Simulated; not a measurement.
**AlNH₆S: molecular dynamics (part 1 of 3)**

AlNH₆S, computed with RKS PBE0-D4/def2-SVP.

It belongs to a series of runs on one base structure; here: dynamics from the highest image of the converged band. Figures and captions count atoms from 1; the log counts them from 0 in places.

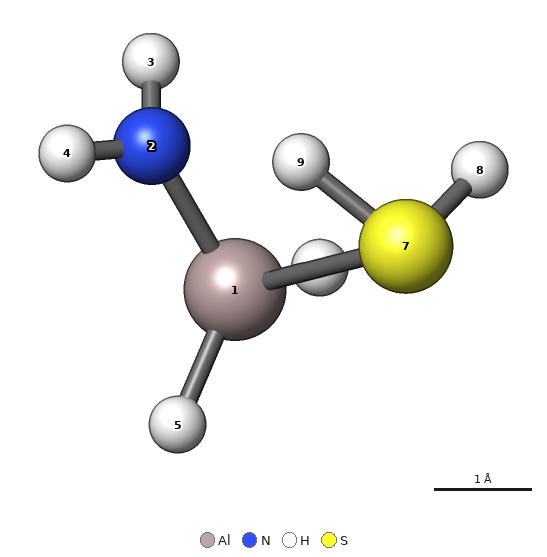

*The starting structure (ball-and-stick view, seen at a tilt; atoms are numbered from 1 in the order of the input). Sticks mark near contacts.*

## The input
```yaml
crystal:
  periodic: [false, false, false]
  atoms:
    - { symbol: Al, position_ang: [-0.017445, 0.132613, 0.239337] }
    - { symbol: "N", position_ang: [-0.022282, -0.037694, 2.070932] }
    - { symbol: H, position_ang: [-0.818511, -0.431869, 2.565087] }
    - { symbol: H, position_ang: [0.822437, -0.284585, 2.580288] }
    - { symbol: H, position_ang: [1.409361, 0.070937, -0.460159] }
    - { symbol: H, position_ang: [-1.397376, -0.194188, -0.4866] }
    - { symbol: S, position_ang: [-0.274959, 2.709037, 0.670523] }
    - { symbol: H, position_ang: [-1.625619, 2.670975, 0.673191] }
    - { symbol: H, position_ang: [-0.187005, 1.882076, 1.7942] }
basis:
  gaussian: { orbitals: def2-SVP }
hamiltonian:
  xc: pbe0
  dispersion: d4
md:
  timestep: 0.5
  n_steps: 200
  ensemble: nve
  temperature: 300.0
  initial_velocities: maxwell_boltzmann
  seed: 8674
```

Hardware: 1 thread of Arm Neoverse V2, 24 GiB of memory available, shared host.

Run as:
```bash
dft run input.yaml --threads 1 --pin off --max-ram 2048MiB --backend cpu --events-out ev --progress --plain --runs-dir out
```

## The program's output
```
Engine: dft, aarch64-unknown-linux-gnu
Functional definition: PBE0
  parameter a = 0.25
  parameter kappa = 0.804
  parameter beta = 0.06672455060314922
  exchange = (1 - a)*pbe_x(kappa = kappa, mu = beta*pi^2/3) + a*exact_x
  correlation = pbe_c(beta = beta)
829 factors; integrals over basis functions are off by at most 4.6e-4 eV
mean field evaluation 1: about -18999.7209 eV, gradient 5.2e1 eV
mean field evaluation 2: about -18988.9887 eV, gradient 8.1e1 eV
mean field evaluation 4: about -19005.3327 eV, gradient 2.4e0 eV
mean field evaluation 8: about -19005.3621 eV, gradient 5.5e-2 eV
mean field evaluation 16: about -19005.3621 eV, gradient 3.0e-5 eV
mean field -19005.36207146 eV, -698.4341738289 hartree, gradient 3.0e-5 eV, S^2 0.000000; 0 other end points of the search recorded, 0 dependent functions left out
the calculation of the forces begins
reference -19005.36209988 eV, -698.4341748734 hartree; 21, 21 occupied and 59, 59 virtual orbitals, 829 factors
md step     0: t =     0.00 fs  T =   300.0 K  F+E_penalty+E_count = -19005.50125139 eV  E_kin = 0.271446 eV  conserved = -19005.22980539 eV  (25 SCF iters)
these checks for a lower state are left out or cut short: starts, cluster_reference, orbital_swaps, neighbouring_geometries, increment
829 factors; integrals over basis functions are off by at most 4.6e-4 eV
mean field -19005.35436166 eV, -698.4338904991 hartree, gradient 8.0e-6 eV, S^2 0.000000; 0 other end points of the search recorded, 0 dependent functions left out
the calculation of the forces begins
reference -19005.35439007 eV, -698.4338915431 hartree; 21, 21 occupied and 59, 59 virtual orbitals, 829 factors
md step     1: t =     0.50 fs  T =   291.7 K  F+E_penalty+E_count = -19005.49357600 eV  E_kin = 0.263900 eV  conserved = -19005.22967598 eV  (28 SCF iters)
[... from here on the SCF iterations and repeated set-up lines of each step are left out, up to the last step ...]
md step     2: t =     1.00 fs  T =   269.5 K  F+E_penalty+E_count = -19005.47314607 eV  E_kin = 0.243861 eV  conserved = -19005.22928458 eV  (28 SCF iters)
md step     3: t =     1.50 fs  T =   240.1 K  F+E_penalty+E_count = -19005.44604921 eV  E_kin = 0.217249 eV  conserved = -19005.22880044 eV  (28 SCF iters)
md step     4: t =     2.00 fs  T =   211.4 K  F+E_penalty+E_count = -19005.41971949 eV  E_kin = 0.191250 eV  conserved = -19005.22846902 eV  (27 SCF iters)
md step     5: t =     2.50 fs  T =   188.8 K  F+E_penalty+E_count = -19005.39926186 eV  E_kin = 0.170822 eV  conserved = -19005.22843996 eV  (22 SCF iters)
md step     6: t =     3.00 fs  T =   173.0 K  F+E_penalty+E_count = -19005.38522298 eV  E_kin = 0.156570 eV  conserved = -19005.22865273 eV  (22 SCF iters)
md step     7: t =     3.50 fs  T =   160.8 K  F+E_penalty+E_count = -19005.37443841 eV  E_kin = 0.145536 eV  conserved = -19005.22890244 eV  (28 SCF iters)
md step     8: t =     4.00 fs  T =   148.1 K  F+E_penalty+E_count = -19005.36304669 eV  E_kin = 0.134038 eV  conserved = -19005.22900822 eV  (28 SCF iters)
md step     9: t =     4.50 fs  T =   133.0 K  F+E_penalty+E_count = -19005.34925525 eV  E_kin = 0.120337 eV  conserved = -19005.22891800 eV  (27 SCF iters)
md step    10: t =     5.00 fs  T =   116.7 K  F+E_penalty+E_count = -19005.33425209 eV  E_kin = 0.105558 eV  conserved = -19005.22869405 eV  (23 SCF iters)
md step    11: t =     5.50 fs  T =   102.7 K  F+E_penalty+E_count = -19005.32135752 eV  E_kin = 0.092914 eV  conserved = -19005.22844332 eV  (23 SCF iters)
md step    12: t =     6.00 fs  T =    95.2 K  F+E_penalty+E_count = -19005.31440497 eV  E_kin = 0.086144 eV  conserved = -19005.22826120 eV  (22 SCF iters)
md step    13: t =     6.50 fs  T =    97.3 K  F+E_penalty+E_count = -19005.31622428 eV  E_kin = 0.088015 eV  conserved = -19005.22820883 eV  (22 SCF iters)
md step    14: t =     7.00 fs  T =   109.8 K  F+E_penalty+E_count = -19005.32762944 eV  E_kin = 0.099317 eV  conserved = -19005.22831198 eV  (23 SCF iters)
md step    15: t =     7.50 fs  T =   130.9 K  F+E_penalty+E_count = -19005.34698310 eV  E_kin = 0.118420 eV  conserved = -19005.22856298 eV  (23 SCF iters)
md step    16: t =     8.00 fs  T =   156.3 K  F+E_penalty+E_count = -19005.37032886 eV  E_kin = 0.141410 eV  conserved = -19005.22891863 eV  (23 SCF iters)
md step    17: t =     8.50 fs  T =   180.0 K  F+E_penalty+E_count = -19005.39212432 eV  E_kin = 0.162830 eV  conserved = -19005.22929407 eV  (28 SCF iters)
md step    18: t =     9.00 fs  T =   195.7 K  F+E_penalty+E_count = -19005.40662631 eV  E_kin = 0.177058 eV  conserved = -19005.22956818 eV  (28 SCF iters)
md step    19: t =     9.50 fs  T =   199.1 K  F+E_penalty+E_count = -19005.40979225 eV  E_kin = 0.180174 eV  conserved = -19005.22961855 eV  (25 SCF iters)
md step    20: t =    10.00 fs  T =   189.8 K  F+E_penalty+E_count = -19005.40110855 eV  E_kin = 0.171715 eV  conserved = -19005.22939388 eV  (28 SCF iters)
md step    21: t =    10.50 fs  T =   171.6 K  F+E_penalty+E_count = -19005.38424815 eV  E_kin = 0.155262 eV  conserved = -19005.22898635 eV  (28 SCF iters)
md step    22: t =    11.00 fs  T =   151.4 K  F+E_penalty+E_count = -19005.36556230 eV  E_kin = 0.136945 eV  conserved = -19005.22861765 eV  (28 SCF iters)
md step    23: t =    11.50 fs  T =   135.1 K  F+E_penalty+E_count = -19005.35072432 eV  E_kin = 0.122228 eV  conserved = -19005.22849634 eV  (28 SCF iters)
md step    24: t =    12.00 fs  T =   124.9 K  F+E_penalty+E_count = -19005.34164973 eV  E_kin = 0.112999 eV  conserved = -19005.22865102 eV  (28 SCF iters)
md step    25: t =    12.50 fs  T =   118.4 K  F+E_penalty+E_count = -19005.33606741 eV  E_kin = 0.107153 eV  conserved = -19005.22891486 eV  (28 SCF iters)
md step    26: t =    13.00 fs  T =   111.5 K  F+E_penalty+E_count = -19005.32996217 eV  E_kin = 0.100886 eV  conserved = -19005.22907585 eV  (28 SCF iters)
md step    27: t =    13.50 fs  T =   101.4 K  F+E_penalty+E_count = -19005.32075042 eV  E_kin = 0.091718 eV  conserved = -19005.22903231 eV  (28 SCF iters)
md step    28: t =    14.00 fs  T =    88.5 K  F+E_penalty+E_count = -19005.30892498 eV  E_kin = 0.080104 eV  conserved = -19005.22882049 eV  (28 SCF iters)
md step    29: t =    14.50 fs  T =    76.3 K  F+E_penalty+E_count = -19005.29761805 eV  E_kin = 0.069068 eV  conserved = -19005.22855030 eV  (22 SCF iters)
md step    30: t =    15.00 fs  T =    69.2 K  F+E_penalty+E_count = -19005.29095024 eV  E_kin = 0.062616 eV  conserved = -19005.22833453 eV  (23 SCF iters)
md step    31: t =    15.50 fs  T =    70.7 K  F+E_penalty+E_count = -19005.29226413 eV  E_kin = 0.064016 eV  conserved = -19005.22824828 eV  (23 SCF iters)
md step    32: t =    16.00 fs  T =    82.4 K  F+E_penalty+E_count = -19005.30289435 eV  E_kin = 0.074573 eV  conserved = -19005.22832154 eV  (23 SCF iters)
md step    33: t =    16.50 fs  T =   102.9 K  F+E_penalty+E_count = -19005.32165231 eV  E_kin = 0.093110 eV  conserved = -19005.22854279 eV  (23 SCF iters, 3 dispersion substeps)
md step    34: t =    17.00 fs  T =   128.4 K  F+E_penalty+E_count = -19005.34500634 eV  E_kin = 0.116144 eV  conserved = -19005.22886234 eV  (23 SCF iters, 3 dispersion substeps)
md step    35: t =    17.50 fs  T =   153.3 K  F+E_penalty+E_count = -19005.36791928 eV  E_kin = 0.138729 eV  conserved = -19005.22918993 eV  (29 SCF iters, 3 dispersion substeps)
md step    36: t =    18.00 fs  T =   172.3 K  F+E_penalty+E_count = -19005.38531622 eV  E_kin = 0.155910 eV  conserved = -19005.22940650 eV  (28 SCF iters, 3 dispersion substeps)
md step    37: t =    18.50 fs  T =   181.9 K  F+E_penalty+E_count = -19005.39396270 eV  E_kin = 0.164561 eV  conserved = -19005.22940167 eV  (28 SCF iters, 3 dispersion substeps)
md step    38: t =    19.00 fs  T =   182.3 K  F+E_penalty+E_count = -19005.39411247 eV  E_kin = 0.164966 eV  conserved = -19005.22914638 eV  (26 SCF iters, 3 dispersion substeps)
md step    39: t =    19.50 fs  T =   178.0 K  F+E_penalty+E_count = -19005.38982890 eV  E_kin = 0.161072 eV  conserved = -19005.22875731 eV  (27 SCF iters, 3 dispersion substeps)
md step    40: t =    20.00 fs  T =   175.3 K  F+E_penalty+E_count = -19005.38710878 eV  E_kin = 0.158641 eV  conserved = -19005.22846783 eV  (28 SCF iters, 3 dispersion substeps)
md step    41: t =    20.50 fs  T =   178.9 K  F+E_penalty+E_count = -19005.39035834 eV  E_kin = 0.161887 eV  conserved = -19005.22847169 eV  (23 SCF iters, 3 dispersion substeps)
md step    42: t =    21.00 fs  T =   188.7 K  F+E_penalty+E_count = -19005.39953191 eV  E_kin = 0.170769 eV  conserved = -19005.22876260 eV  (28 SCF iters, 3 dispersion substeps)
md step    43: t =    21.50 fs  T =   200.1 K  F+E_penalty+E_count = -19005.41022165 eV  E_kin = 0.181082 eV  conserved = -19005.22913983 eV  (28 SCF iters, 3 dispersion substeps)
md step    44: t =    22.00 fs  T =   206.9 K  F+E_penalty+E_count = -19005.41661205 eV  E_kin = 0.187236 eV  conserved = -19005.22937559 eV  (27 SCF iters, 3 dispersion substeps)
md step    45: t =    22.50 fs  T =   205.1 K  F+E_penalty+E_count = -19005.41491610 eV  E_kin = 0.185549 eV  conserved = -19005.22936661 eV  (28 SCF iters, 3 dispersion substeps)
md step    46: t =    23.00 fs  T =   194.4 K  F+E_penalty+E_count = -19005.40504597 eV  E_kin = 0.175891 eV  conserved = -19005.22915478 eV  (28 SCF iters, 3 dispersion substeps)
md step    47: t =    23.50 fs  T =   178.2 K  F+E_penalty+E_count = -19005.39009959 eV  E_kin = 0.161244 eV  conserved = -19005.22885603 eV  (27 SCF iters, 3 dispersion substeps)
md step    48: t =    24.00 fs  T =   161.4 K  F+E_penalty+E_count = -19005.37463684 eV  E_kin = 0.146051 eV  conserved = -19005.22858576 eV  (23 SCF iters, 3 dispersion substeps)
md step    49: t =    24.50 fs  T =   148.6 K  F+E_penalty+E_count = -19005.36287091 eV  E_kin = 0.134449 eV  conserved = -19005.22842236 eV  (23 SCF iters, 3 dispersion substeps)
md step    50: t =    25.00 fs  T =   142.6 K  F+E_penalty+E_count = -19005.35738794 eV  E_kin = 0.128986 eV  conserved = -19005.22840191 eV  (23 SCF iters, 3 dispersion substeps)
md step    51: t =    25.50 fs  T =   143.7 K  F+E_penalty+E_count = -19005.35853110 eV  E_kin = 0.130006 eV  conserved = -19005.22852493 eV  (23 SCF iters, 3 dispersion substeps)
md step    52: t =    26.00 fs  T =   149.9 K  F+E_penalty+E_count = -19005.36438410 eV  E_kin = 0.135624 eV  conserved = -19005.22875964 eV  (21 SCF iters, 3 dispersion substeps)
md step    53: t =    26.50 fs  T =   157.2 K  F+E_penalty+E_count = -19005.37130265 eV  E_kin = 0.142262 eV  conserved = -19005.22904077 eV  (22 SCF iters, 3 dispersion substeps)
md step    54: t =    27.00 fs  T =   161.1 K  F+E_penalty+E_count = -19005.37499599 eV  E_kin = 0.145726 eV  conserved = -19005.22926997 eV  (28 SCF iters, 3 dispersion substeps)
md step    55: t =    27.50 fs  T =   157.8 K  F+E_penalty+E_count = -19005.37210103 eV  E_kin = 0.142766 eV  conserved = -19005.22933547 eV  (28 SCF iters, 3 dispersion substeps)
md step    56: t =    28.00 fs  T =   146.7 K  F+E_penalty+E_count = -19005.36188829 eV  E_kin = 0.132723 eV  conserved = -19005.22916508 eV  (27 SCF iters, 3 dispersion substeps)
md step    57: t =    28.50 fs  T =   130.9 K  F+E_penalty+E_count = -19005.34726315 eV  E_kin = 0.118464 eV  conserved = -19005.22879920 eV  (28 SCF iters, 3 dispersion substeps)
md step    58: t =    29.00 fs  T =   116.7 K  F+E_penalty+E_count = -19005.33401828 eV  E_kin = 0.105602 eV  conserved = -19005.22841666 eV  (23 SCF iters, 3 dispersion substeps)
md step    59: t =    29.50 fs  T =   110.3 K  F+E_penalty+E_count = -19005.32805364 eV  E_kin = 0.099806 eV  conserved = -19005.22824725 eV  (26 SCF iters, 3 dispersion substeps)
md step    60: t =    30.00 fs  T =   114.4 K  F+E_penalty+E_count = -19005.33195060 eV  E_kin = 0.103550 eV  conserved = -19005.22840087 eV  (22 SCF iters, 3 dispersion substeps)
md step    61: t =    30.50 fs  T =   126.6 K  F+E_penalty+E_count = -19005.34336840 eV  E_kin = 0.114593 eV  conserved = -19005.22877520 eV  (27 SCF iters, 3 dispersion substeps)
md step    62: t =    31.00 fs  T =   140.8 K  F+E_penalty+E_count = -19005.35655875 eV  E_kin = 0.127415 eV  conserved = -19005.22914392 eV  (28 SCF iters, 3 dispersion substeps)
md step    63: t =    31.50 fs  T =   150.8 K  F+E_penalty+E_count = -19005.36574359 eV  E_kin = 0.136416 eV  conserved = -19005.22932788 eV  (28 SCF iters, 3 dispersion substeps)
md step    64: t =    32.00 fs  T =   153.2 K  F+E_penalty+E_count = -19005.36787863 eV  E_kin = 0.138592 eV  conserved = -19005.22928689 eV  (28 SCF iters, 3 dispersion substeps)
md step    65: t =    32.50 fs  T =   148.4 K  F+E_penalty+E_count = -19005.36338244 eV  E_kin = 0.134290 eV  conserved = -19005.22909268 eV  (28 SCF iters)
md step    66: t =    33.00 fs  T =   139.6 K  F+E_penalty+E_count = -19005.35512549 eV  E_kin = 0.126271 eV  conserved = -19005.22885461 eV  (28 SCF iters)
md step    67: t =    33.50 fs  T =   130.5 K  F+E_penalty+E_count = -19005.34675339 eV  E_kin = 0.118088 eV  conserved = -19005.22866518 eV  (28 SCF iters)
md step    68: t =    34.00 fs  T =   124.5 K  F+E_penalty+E_count = -19005.34120325 eV  E_kin = 0.112623 eV  conserved = -19005.22858059 eV  (22 SCF iters)
md step    69: t =    34.50 fs  T =   122.8 K  F+E_penalty+E_count = -19005.33976610 eV  E_kin = 0.111143 eV  conserved = -19005.22862290 eV  (23 SCF iters)
md step    70: t =    35.00 fs  T =   124.8 K  F+E_penalty+E_count = -19005.34172239 eV  E_kin = 0.112940 eV  conserved = -19005.22878197 eV  (23 SCF iters)
md step    71: t =    35.50 fs  T =   127.7 K  F+E_penalty+E_count = -19005.34452388 eV  E_kin = 0.115510 eV  conserved = -19005.22901367 eV  (23 SCF iters)
md step    72: t =    36.00 fs  T =   127.5 K  F+E_penalty+E_count = -19005.34455367 eV  E_kin = 0.115320 eV  conserved = -19005.22923363 eV  (28 SCF iters)
md step    73: t =    36.50 fs  T =   120.7 K  F+E_penalty+E_count = -19005.33851360 eV  E_kin = 0.109189 eV  conserved = -19005.22932497 eV  (28 SCF iters)
md step    74: t =    37.00 fs  T =   106.2 K  F+E_penalty+E_count = -19005.32525122 eV  E_kin = 0.096069 eV  conserved = -19005.22918230 eV  (28 SCF iters)
md step    75: t =    37.50 fs  T =    86.8 K  F+E_penalty+E_count = -19005.30729464 eV  E_kin = 0.078499 eV  conserved = -19005.22879548 eV  (28 SCF iters)
md step    76: t =    38.00 fs  T =    69.1 K  F+E_penalty+E_count = -19005.29084403 eV  E_kin = 0.062526 eV  conserved = -19005.22831770 eV  (23 SCF iters)
md step    77: t =    38.50 fs  T =    61.1 K  F+E_penalty+E_count = -19005.28332070 eV  E_kin = 0.055304 eV  conserved = -19005.22801656 eV  (23 SCF iters)
md step    78: t =    39.00 fs  T =    67.7 K  F+E_penalty+E_count = -19005.28933181 eV  E_kin = 0.061246 eV  conserved = -19005.22808545 eV  (23 SCF iters)
md step    79: t =    39.50 fs  T =    87.7 K  F+E_penalty+E_count = -19005.30782613 eV  E_kin = 0.079350 eV  conserved = -19005.22847650 eV  (22 SCF iters)
md step    80: t =    40.00 fs  T =   114.8 K  F+E_penalty+E_count = -19005.33280315 eV  E_kin = 0.103860 eV  conserved = -19005.22894306 eV  (26 SCF iters)
md step    81: t =    40.50 fs  T =   141.2 K  F+E_penalty+E_count = -19005.35696981 eV  E_kin = 0.127726 eV  conserved = -19005.22924376 eV  (27 SCF iters)
md step    82: t =    41.00 fs  T =   161.5 K  F+E_penalty+E_count = -19005.37542086 eV  E_kin = 0.146127 eV  conserved = -19005.22929343 eV  (28 SCF iters)
md step    83: t =    41.50 fs  T =   174.5 K  F+E_penalty+E_count = -19005.38707745 eV  E_kin = 0.157921 eV  conserved = -19005.22915650 eV  (28 SCF iters)
md step    84: t =    42.00 fs  T =   182.2 K  F+E_penalty+E_count = -19005.39384499 eV  E_kin = 0.164890 eV  conserved = -19005.22895473 eV  (28 SCF iters)
md step    85: t =    42.50 fs  T =   187.9 K  F+E_penalty+E_count = -19005.39878656 eV  E_kin = 0.169996 eV  conserved = -19005.22879090 eV  (28 SCF iters)
```

Time and hardware: the PBE0-D4/def2-SVP dynamics run behind this (9 atoms in its input) took 8.5 min (wall time) on one thread of Arm Neoverse V2. The machine was shared with other jobs. The program was a development build.
